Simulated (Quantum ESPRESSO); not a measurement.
# Carriers in CeO2 (invented, started as CdI2), part 4 of 7

Aim: where do the bands of CeO2 (invented, started as CdI2) have their extrema, how heavy are electrons and holes, and what Seebeck coefficient follows?

Quantum ESPRESSO 7.5; DFT PBE, scalar-relativistic, plane waves, SSSP efficiency pseudopotentials.

So far, gap on the ground-state mesh (eV): step 2 (a first look on a coarse mesh) 1.22; step 3 (relaxing the structure) 2.30. The relaxed cell has a = 3.621, c = 5.416 Å (conventional setting).

## Step 5: Bands over the whole zone

Transport needs the bands over the whole zone. They are solved at fixed density on 18×18×10 points, with empty bands.

nscf.in reads:

```
&control
  verbosity = 'high'
   calculation = 'nscf'
   prefix = 'x'
   outdir = './tmp'
   pseudo_dir = './pseudo'
/
&system
  nbnd = 21
   ibrav = 0
   nat = 3
   ntyp = 2
   ecutwfc = 60.0
   ecutrho = 480.0
   occupations = 'fixed'
/
&electrons
  diago_full_acc = .true.
  diago_thr_init = 1.0d-9
   conv_thr = 1.0d-12
   mixing_beta = 0.7
   electron_maxstep = 100
/
ATOMIC_SPECIES
 Ce    140.1160  Ce.upf
 O      15.9990  O.upf
CELL_PARAMETERS angstrom
     3.621493131    0.000000000    0.000000000
    -1.810746566    3.136305051    0.000000000
     0.000000000    0.000000000    5.416138887
ATOMIC_POSITIONS crystal
 Ce     0.000000000   0.000000000   0.000000000
 O      0.333333333   0.666666667   0.167208150
 O      0.666666667   0.333333333   0.832791850
K_POINTS automatic
 18 18 10 0 0 0
```

The run is started by

```console
> OMP_NUM_THREADS=1 mpirun -n 4 pw.x -nk 4 -in nscf.in > nscf.out
```

Log:

```text
[banner, memory and clock lines left out]
Program PWSCF v.7.5

     file Ce.upf: wavefunction(s)  6S 0P 5D 0D 4F 0F renormalized
     file O.upf: wavefunction(s)  2P renormalized

     Atomic positions and unit cell read from directory:
     ./tmp/x.save/

     Message from routine setup:
     using ibrav=0 with symmetry is DISCOURAGED, use correct ibrav instead

     G-vector sticks info

     bravais-lattice index     =            0
     lattice parameter (alat)  =       6.8436  a.u.
     unit-cell volume          =     415.1379 (a.u.)^3
     number of atoms/cell      =            3
     number of atomic types    =            2
     number of electrons       =        24.00
     number of Kohn-Sham states=           21
     kinetic-energy cutoff     =      60.0000  Ry
     charge density cutoff     =     480.0000  Ry
     Exchange-correlation= SLA  PW   PBX  PBC
                           (   1   4   3   4   0   0   0)

     celldm(1)=   6.843630  celldm(2)=   0.000000  celldm(3)=   0.000000
     celldm(4)=   0.000000  celldm(5)=   0.000000  celldm(6)=   0.000000

     crystal axes: (cart. coord. in units of alat)
               a(1) = (   1.000000   0.000000   0.000000 )
               a(2) = (  -0.500000   0.866025   0.000000 )
               a(3) = (   0.000000   0.000000   1.495554 )

     reciprocal axes: (cart. coord. in units 2 pi/alat)
               b(1) = (  1.000000  0.577350 -0.000000 )
               b(2) = (  0.000000  1.154701  0.000000 )
               b(3) = (  0.000000 -0.000000  0.668648 )

     PseudoPot. # 1 for Ce read from file:
     ./pseudo/Ce.upf
     Pseudo is Projector augmented-wave + core cor, Zval = 12.0
     Shape of augmentation charge: BESSEL
     Using radial grid of 1102 points,  8 beta functions with:
                l(1) =   0
                l(2) =   0
                l(3) =   1
                l(4) =   1
                l(5) =   2
                l(6) =   2
                l(7) =   3
                l(8) =   3
     Q(r) pseudized with 0 coefficients

     PseudoPot. # 2 for O  read from file:
     ./pseudo/O.upf
     Pseudo is Projector augmented-wave + core cor, Zval =  6.0
     Shape of augmentation charge: BESSEL
     Using radial grid of 1095 points,  4 beta functions with:
                l(1) =   0
                l(2) =   0
                l(3) =   1
                l(4) =   1
     Q(r) pseudized with 0 coefficients

     atomic species   valence    mass     pseudopotential
     Ce               12.00   140.11600     Ce( 1.00)
     O                 6.00    15.99900     O ( 1.00)

     12 Sym. Ops., with inversion, found

   Cartesian axes

     site n.     atom                  positions (alat units)
         1        Ce     tau(   1) = (   0.0000000   0.0000000   0.0000000  )
         2        O      tau(   2) = (  -0.0000000   0.5773503   0.2500688  )
         3        O      tau(   3) = (   0.5000000   0.2886751   1.2454853  )

   Crystallographic axes

     site n.     atom                  positions (cryst. coord.)
         1        Ce     tau(   1) = (  0.0000000  0.0000000  0.0000000  )
         2        O      tau(   2) = (  0.3333333  0.6666667  0.1672082  )
         3        O      tau(   3) = (  0.6666667  0.3333333  0.8327919  )

     number of k points=   330
                       cart. coord. in units 2pi/alat
        k(    1) = (   0.0000000   0.0000000   0.0000000), wk =   0.0006173
        k(    2) = (   0.0000000   0.0000000   0.0668648), wk =   0.0012346
        k(    3) = (   0.0000000   0.0000000   0.1337297), wk =   0.0012346
        k(    4) = (   0.0000000   0.0000000   0.2005945), wk =   0.0012346
        k(    5) = (   0.0000000   0.0000000   0.2674594), wk =   0.0012346
        k(    6) = (   0.0000000   0.0000000  -0.3343242), wk =   0.0006173
        [...]

                       cryst. coord.
        k(    1) = (   0.0000000   0.0000000   0.0000000), wk =   0.0006173
        k(    2) = (   0.0000000   0.0000000   0.1000000), wk =   0.0012346
        k(    3) = (   0.0000000   0.0000000   0.2000000), wk =   0.0012346
        k(    4) = (   0.0000000   0.0000000   0.3000000), wk =   0.0012346
        k(    5) = (   0.0000000   0.0000000   0.4000000), wk =   0.0012346
        k(    6) = (   0.0000000   0.0000000  -0.5000000), wk =   0.0006173
        [...]

     Dense  grid:    73685 G-vectors     FFT dimensions: (  48,  48,  72)

     Smooth grid:    26067 G-vectors     FFT dimensions: (  36,  36,  54)

     Dynamical RAM for                 wfc:       1.04 MB

     Dynamical RAM for     wfc (w. buffer):       1.04 MB

     Dynamical RAM for           str. fact:       2.25 MB

     Dynamical RAM for           local pot:       0.00 MB

     Dynamical RAM for          nlocal pot:       2.39 MB

     Dynamical RAM for                qrad:       8.44 MB

     Dynamical RAM for          rho,v,vnew:       7.17 MB

     Dynamical RAM for           G-vectors:       4.42 MB

     Dynamical RAM for          h,s,v(r/c):       0.08 MB

     Dynamical RAM for          <psi|beta>:       0.02 MB

     Dynamical RAM for                 psi:       2.09 MB

     Dynamical RAM for                hpsi:       2.09 MB

     Dynamical RAM for                spsi:       2.09 MB

     Dynamical RAM for      wfcinit/wfcrot:       2.10 MB

     Dynamical RAM for           addusdens:     157.41 MB

     The potential is recalculated from file :
     ./tmp/x.save/charge-density

     Starting wfcs are   40 randomized atomic wfcs
     Checking if some PAW data can be deallocated...
       PAW data deallocated on    2 nodes for type:  1
       PAW data deallocated on    2 nodes for type:  2

     Band Structure Calculation
     Davidson diagonalization with overlap

     Computing kpt #:     1  of    83 on this pool

     Computing kpt #:     2  of    83 on this pool

     Computing kpt #:     3  of    83 on this pool

     Computing kpt #:     4  of    83 on this pool

     Computing kpt #:     5  of    83 on this pool

     Computing kpt #:     6  of    83 on this pool

     Computing kpt #:     7  of    83 on this pool

     Computing kpt #:     8  of    83 on this pool

     Computing kpt #:     9  of    83 on this pool

     Computing kpt #:    10  of    83 on this pool

     Computing kpt #:    11  of    83 on this pool

     Computing kpt #:    12  of    83 on this pool

     Computing kpt #:    13  of    83 on this pool

     Computing kpt #:    14  of    83 on this pool

     Computing kpt #:    15  of    83 on this pool

     Computing kpt #:    16  of    83 on this pool

[...]
Computing kpt #:    76  of    83 on this pool

     Computing kpt #:    77  of    83 on this pool

     Computing kpt #:    78  of    83 on this pool

     Computing kpt #:    79  of    83 on this pool

     Computing kpt #:    80  of    83 on this pool

     Computing kpt #:    81  of    83 on this pool

     Computing kpt #:    82  of    83 on this pool

     Computing kpt #:    83  of    83 on this pool

     ethr =  1.00E-09,  avg # of iterations = 34.0

     End of band structure calculation

          k = 0.0000 0.0000 0.0000 (  3283 PWs)   bands (ev):

   -27.7508 -12.5187 -11.0517  -9.8593  -9.8593  -8.1179   1.5382   1.5382
     2.3318   3.8100   4.0728   4.0728   6.7088   6.8922   6.8922   7.2205
     7.8562   7.8845   7.8845   9.8030  11.1411

          k = 0.0000 0.0000 0.0669 (  3289 PWs)   bands (ev):

   -27.7507 -12.5206 -11.0501  -9.8593  -9.8593  -8.1181   1.5388   1.5388
     2.3563   3.7817   4.0714   4.0714   6.7053   6.8925   6.8925   7.2205
     7.8474   7.8842   7.8842   9.8919  11.1351

          k = 0.0000 0.0000 0.1337 (  3271 PWs)   bands (ev):

   -27.7507 -12.5254 -11.0460  -9.8592  -9.8592  -8.1186   1.5405   1.5405
     2.4256   3.7031   4.0678   4.0678   6.6966   6.8934   6.8934   7.2205
     7.8268   7.8834   7.8834  10.1495  11.1194

          k = 0.0000 0.0000 0.2006 (  3277 PWs)   bands (ev):

   -27.7506 -12.5313 -11.0409  -9.8590  -9.8590  -8.1193   1.5425   1.5425
     2.5241   3.5932   4.0634   4.0634   6.6865   6.8944   6.8944   7.2205
     7.8051   7.8825   7.8825  10.5546  11.1001

     [... levels at further points cut ...]
          k =-0.2778 0.5453-0.2675 (  3241 PWs)   bands (ev):

   -27.4780 -13.4050 -12.8979 -10.3122  -8.4960  -7.8731   2.8011   3.3910
     3.4289   3.7965   3.9257   4.1740   6.8792   6.9077   6.9127   7.0321
     7.0790   7.2584   7.7109  10.9003  11.6819

     highest occupied, lowest unoccupied level (ev):     4.3769    6.6758

     XML data file, pseudopotentials, collected wavefunctions
```

Run time: 68 s. Hardware: 4 MPI ranks of Arm Neoverse V2, shared host; peak memory 0.23 GiB; 4.5 min of CPU time.

Numbers from this step:

- gap on the band mesh: 2.299 eV

## Step 6: Bands along a path

Eigenvalues along a path through the zone show the dispersion between the points of the mesh.

A path through the symmetry points, for the eye.

bands.in, as its differences from nscf.in of step 5:

```diff
@@ -2,3 +2,3 @@
   verbosity = 'high'
-   calculation = 'nscf'
+   calculation = 'bands'
    prefix = 'x'
@@ -34,3 +34,12 @@
  O      0.666666667   0.333333333   0.832791850
-K_POINTS automatic
- 18 18 10 0 0 0
+K_POINTS crystal
+ 75
+   0.000000000  0.000000000  0.000000000 1
+   0.062500000  0.000000000  0.000000000 1
+   0.125000000  0.000000000  0.000000000 1
+   0.187500000  0.000000000  0.000000000 1
+   0.250000000  0.000000000  0.000000000 1
+   0.312500000  0.000000000  0.000000000 1
+   0.375000000  0.000000000  0.000000000 1
+   0.437500000  0.000000000  0.000000000 1
+      [... 67 more points cut here ...]
```

The run is started by

```console
> OMP_NUM_THREADS=1 mpirun -n 4 pw.x -nk 4 -in bands.in > bands.out
```

Log:

```text
[banner, memory and clock lines left out]
Program PWSCF v.7.5

     file Ce.upf: wavefunction(s)  6S 0P 5D 0D 4F 0F renormalized
     file O.upf: wavefunction(s)  2P renormalized

     Atomic positions and unit cell read from directory:
     ./tmp/x.save/

     Message from routine setup:
     using ibrav=0 with symmetry is DISCOURAGED, use correct ibrav instead

     G-vector sticks info

     bravais-lattice index     =            0
     lattice parameter (alat)  =       6.8436  a.u.
     unit-cell volume          =     415.1379 (a.u.)^3
     number of atoms/cell      =            3
     number of atomic types    =            2
     number of electrons       =        24.00
     number of Kohn-Sham states=           21
     kinetic-energy cutoff     =      60.0000  Ry
     charge density cutoff     =     480.0000  Ry
     Exchange-correlation= SLA  PW   PBX  PBC
                           (   1   4   3   4   0   0   0)

     celldm(1)=   6.843630  celldm(2)=   0.000000  celldm(3)=   0.000000
     celldm(4)=   0.000000  celldm(5)=   0.000000  celldm(6)=   0.000000

     crystal axes: (cart. coord. in units of alat)
               a(1) = (   1.000000   0.000000   0.000000 )
               a(2) = (  -0.500000   0.866025   0.000000 )
               a(3) = (   0.000000   0.000000   1.495554 )

     reciprocal axes: (cart. coord. in units 2 pi/alat)
               b(1) = (  1.000000  0.577350 -0.000000 )
               b(2) = (  0.000000  1.154701  0.000000 )
               b(3) = (  0.000000 -0.000000  0.668648 )

     PseudoPot. # 1 for Ce read from file:
     ./pseudo/Ce.upf
     Pseudo is Projector augmented-wave + core cor, Zval = 12.0
     Shape of augmentation charge: BESSEL
     Using radial grid of 1102 points,  8 beta functions with:
                l(1) =   0
                l(2) =   0
                l(3) =   1
                l(4) =   1
                l(5) =   2
                l(6) =   2
                l(7) =   3
                l(8) =   3
     Q(r) pseudized with 0 coefficients

     PseudoPot. # 2 for O  read from file:
     ./pseudo/O.upf
     Pseudo is Projector augmented-wave + core cor, Zval =  6.0
     Shape of augmentation charge: BESSEL
     Using radial grid of 1095 points,  4 beta functions with:
                l(1) =   0
                l(2) =   0
                l(3) =   1
                l(4) =   1
     Q(r) pseudized with 0 coefficients

     atomic species   valence    mass     pseudopotential
     Ce               12.00   140.11600     Ce( 1.00)
     O                 6.00    15.99900     O ( 1.00)

     12 Sym. Ops., with inversion, found

   Cartesian axes

     site n.     atom                  positions (alat units)
         1        Ce     tau(   1) = (   0.0000000   0.0000000   0.0000000  )
         2        O      tau(   2) = (  -0.0000000   0.5773503   0.2500688  )
         3        O      tau(   3) = (   0.5000000   0.2886751   1.2454853  )

   Crystallographic axes

     site n.     atom                  positions (cryst. coord.)
         1        Ce     tau(   1) = (  0.0000000  0.0000000  0.0000000  )
         2        O      tau(   2) = (  0.3333333  0.6666667  0.1672082  )
         3        O      tau(   3) = (  0.6666667  0.3333333  0.8327919  )

     number of k points=    75
                       cart. coord. in units 2pi/alat
        k(    1) = (   0.0000000   0.0000000   0.0000000), wk =   0.0266667
        k(    2) = (   0.0625000   0.0360844   0.0000000), wk =   0.0266667
        k(    3) = (   0.1250000   0.0721688   0.0000000), wk =   0.0266667
        k(    4) = (   0.1875000   0.1082532   0.0000000), wk =   0.0266667
        k(    5) = (   0.2500000   0.1443376   0.0000000), wk =   0.0266667
        k(    6) = (   0.3125000   0.1804220   0.0000000), wk =   0.0266667
        [...]

                       cryst. coord.
        k(    1) = (   0.0000000   0.0000000   0.0000000), wk =   0.0266667
        k(    2) = (   0.0625000   0.0000000   0.0000000), wk =   0.0266667
        k(    3) = (   0.1250000   0.0000000   0.0000000), wk =   0.0266667
        k(    4) = (   0.1875000  -0.0000000   0.0000000), wk =   0.0266667
        k(    5) = (   0.2500000   0.0000000   0.0000000), wk =   0.0266667
        k(    6) = (   0.3125000   0.0000000   0.0000000), wk =   0.0266667
        [...]

     Dense  grid:    73685 G-vectors     FFT dimensions: (  48,  48,  72)

     Smooth grid:    26067 G-vectors     FFT dimensions: (  36,  36,  54)

     Dynamical RAM for                 wfc:       1.04 MB

     Dynamical RAM for     wfc (w. buffer):       1.04 MB

     Dynamical RAM for           str. fact:       2.25 MB

     Dynamical RAM for           local pot:       0.00 MB

     Dynamical RAM for          nlocal pot:       2.39 MB

     Dynamical RAM for                qrad:       8.44 MB

     Dynamical RAM for          rho,v,vnew:       7.17 MB

     Dynamical RAM for           G-vectors:       4.42 MB

     Dynamical RAM for          h,s,v(r/c):       0.08 MB

     Dynamical RAM for          <psi|beta>:       0.02 MB

     Dynamical RAM for                 psi:       2.09 MB

     Dynamical RAM for                hpsi:       2.09 MB

     Dynamical RAM for                spsi:       2.09 MB

     Dynamical RAM for      wfcinit/wfcrot:       2.10 MB

     Dynamical RAM for           addusdens:     157.41 MB

     The potential is recalculated from file :
     ./tmp/x.save/charge-density

     Starting wfcs are   40 randomized atomic wfcs
     Checking if some PAW data can be deallocated...
       PAW data deallocated on    2 nodes for type:  1
       PAW data deallocated on    2 nodes for type:  2

     Band Structure Calculation
     Davidson diagonalization with overlap

     Computing kpt #:     1  of    19 on this pool

     Computing kpt #:     2  of    19 on this pool

     Computing kpt #:     3  of    19 on this pool

     Computing kpt #:     4  of    19 on this pool

     Computing kpt #:     5  of    19 on this pool

     Computing kpt #:     6  of    19 on this pool

     Computing kpt #:     7  of    19 on this pool

     Computing kpt #:     8  of    19 on this pool

     Computing kpt #:     9  of    19 on this pool

     Computing kpt #:    10  of    19 on this pool

     Computing kpt #:    11  of    19 on this pool

     Computing kpt #:    12  of    19 on this pool

     Computing kpt #:    13  of    19 on this pool

     Computing kpt #:    14  of    19 on this pool

     Computing kpt #:    15  of    19 on this pool

     Computing kpt #:    16  of    19 on this pool

     Computing kpt #:    17  of    19 on this pool

     Computing kpt #:    18  of    19 on this pool

     Computing kpt #:    19  of    19 on this pool

     ethr =  1.00E-09,  avg # of iterations = 31.9

     End of band structure calculation

          k = 0.0000 0.0000 0.0000 (  3283 PWs)   bands (ev):

   -27.7508 -12.5187 -11.0517  -9.8593  -9.8593  -8.1179   1.5382   1.5382
     2.3318   3.8100   4.0728   4.0728   6.7088   6.8922   6.8922   7.2205
     7.8562   7.8845   7.8845   9.8030  11.1411

          k = 0.0625 0.0361 0.0000 (  3287 PWs)   bands (ev):

   -27.7418 -12.4942 -11.3352  -9.8770  -9.5812  -8.1789   1.5901   1.6229
     2.3589   3.8097   4.0333   4.0726   6.7145   6.8903   6.8965   7.2172
     7.8224   7.8485   7.8513   9.8852  11.1358

          k = 0.1250 0.0722 0.0000 (  3273 PWs)   bands (ev):

   -27.7162 -12.4294 -11.8479  -9.9268  -9.1016  -8.3257   1.7370   1.8552
     2.4346   3.7656   3.9797   4.0738   6.7314   6.8848   6.9105   7.2042
     7.6715   7.7612   7.8377  10.0834  11.1228

          k = 0.1875 0.1083 0.0000 (  3275 PWs)   bands (ev):

   -27.6774 -12.5025 -12.1856  -9.9997  -8.8937  -8.2849   1.9529   2.1595
     2.5521   3.6363   4.0161   4.0807   6.7573   6.8759   6.9359   7.1730
     7.4897   7.6688   7.8186  10.2999  11.1055

     [... levels at further points cut ...]
          k = 0.3333 0.5774 0.0000 (  3252 PWs)   bands (ev):

   -27.4743 -13.1845 -13.1845 -10.2934  -8.1660  -8.1660   2.8928   3.5332
     3.5332   3.7098   3.7098   4.1865   6.8997   6.9046   6.9046   7.0658
     7.0658   7.2071   7.7509  10.0579  11.6555

     XML data file, pseudopotentials, collected wavefunctions
```

Run time: 17 s. Hardware: 4 MPI ranks; peak memory 0.23 GiB; 67 s of CPU time.

The electronic bands at the labelled points (eV, zero at the Fermi or highest occupied level of the dense run; v1 is the highest filled band, c1 the lowest empty one):

```
    point     v4     v3     v2     v1    c1    c2    c3    c4
        Γ  -2.04  -0.57  -0.30  -0.30  2.33  2.52  2.52  2.84
        M  -0.51  -0.38  -0.19  -0.13  2.44  2.46  2.56  2.57
        K  -0.84  -0.67  -0.67  -0.19  2.52  2.53  2.53  2.69
        Γ  -2.04  -0.57  -0.30  -0.30  2.33  2.52  2.52  2.84
        A  -1.71  -0.94  -0.32  -0.32  2.30  2.52  2.52  2.84
        L  -0.37  -0.26  -0.26  -0.11  2.44  2.46  2.55  2.57
        H  -0.95  -0.56  -0.56  -0.22  2.51  2.53  2.53  2.68
        A  -1.71  -0.94  -0.32  -0.32  2.30  2.52  2.52  2.84
jump to L  -0.37  -0.26  -0.26  -0.11  2.44  2.46  2.55  2.57
        M  -0.51  -0.38  -0.19  -0.13  2.44  2.46  2.56  2.57
jump to H  -0.95  -0.56  -0.56  -0.22  2.51  2.53  2.53  2.68
        K  -0.84  -0.67  -0.67  -0.19  2.52  2.53  2.53  2.69
```

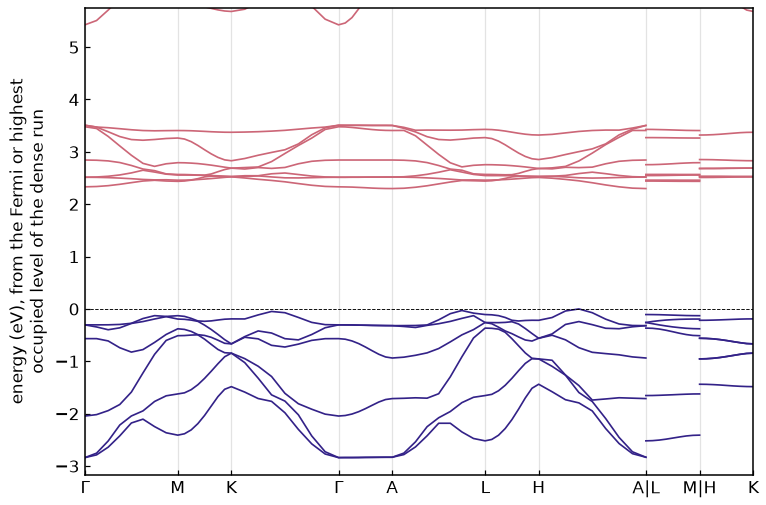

Electronic bands along the path; lines of filled and empty bands in two colours.

The path shows an indirect gap of 2.30 eV (valence top between H and A, conduction bottom at A). The least direct gap is 2.45 eV.

[end of part 4 of 7]

[Launcher and loader lines and one remark on files are left out of these logs.]

[Logs are printed without paths, hosts, clocks, repeated set-up lines and the standing remarks that a program may print on its own settings, such as how far it seeks lower states.]

[Hosts, paths, dates, database ids (printed as entryN), source tags and the programs' standing remarks are cut or masked in the printed files.]
